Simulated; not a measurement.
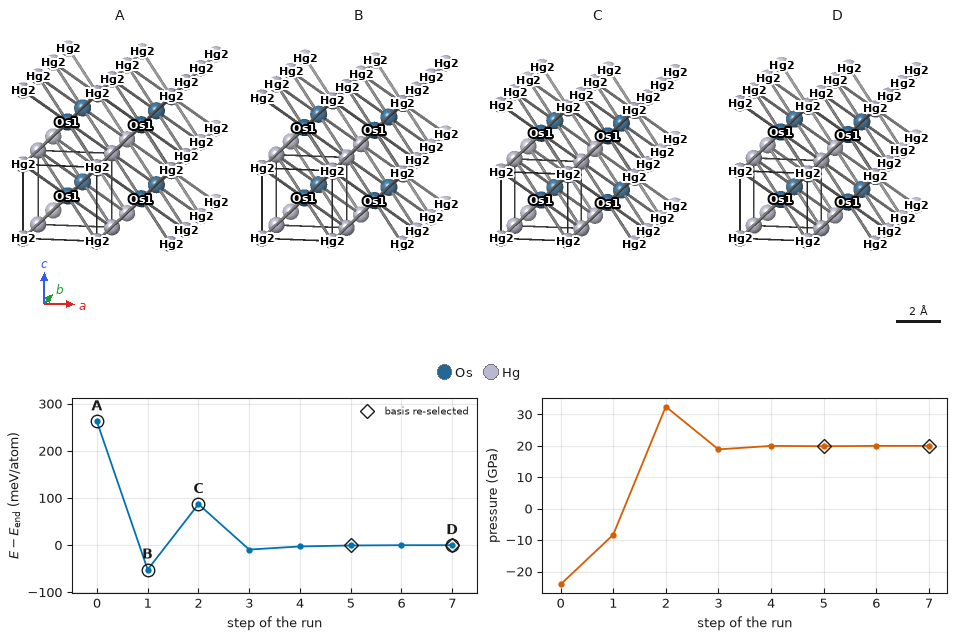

Frames of a relaxation of a crystal of HgOs (a generated structure, set up in Pm-3m), marked on the history of the run. Style: ball-and-stick. Shown: the cell of the calculation, repeated 2 × 3 × 2 with one cell outlined, slightly off an axis.

The start is a swapped structure.

Level of theory: DFT, PAW plane waves, r2SCAN. Set-up: plane-wave cutoff 500 eV; k-point mesh 10 × 10 × 10; occupations cold; smearing width 0.0815 eV; no spin polarisation; cell and atoms relaxed; force threshold 0.03 eV/Å; at most 80 steps.

**Describe the path.**

No atom moves by more than 0.005 Å relative to the cell. The drawn cell changes as follows: a = b = c 3.435 → 3.138 Å (−8.7 %); the volume changes by −23.8 %. Some distances before and after: Os1–Hg2 2.975 → 2.718 Å. The space group stays Pm-3m (No. 221). The energy falls by 263 meV per atom in 5 accepted moves (7 points after the start). With the target pressure of 20 GPa, the enthalpy E + pV changes by −864 meV per atom. All forces vanish by symmetry, so only the cell relaxes. The pressure goes from −24.10 to 20.00 GPa. At 2 points the geometry stayed and the basis and grid were re-selected for the new cell (energy shift of 2.1 meV per atom at most each time). From step 0 to 1: volume −13.9 %, energy −314 meV per atom. From step 1 to 2: volume −14.6 %, energy +139 meV per atom. From step 2 to 7: volume +3.7 %, energy −87.1 meV per atom.

Cost: the run behind this (2 atoms in its input) needed 53 s of wall time on 2 threads (processor not recorded). The command was `dft run input.yaml --threads 2 --pin off --max-ram 2560MiB --backend cpu --events-out ev --progress --plain --runs-dir out`. The program was a development build.
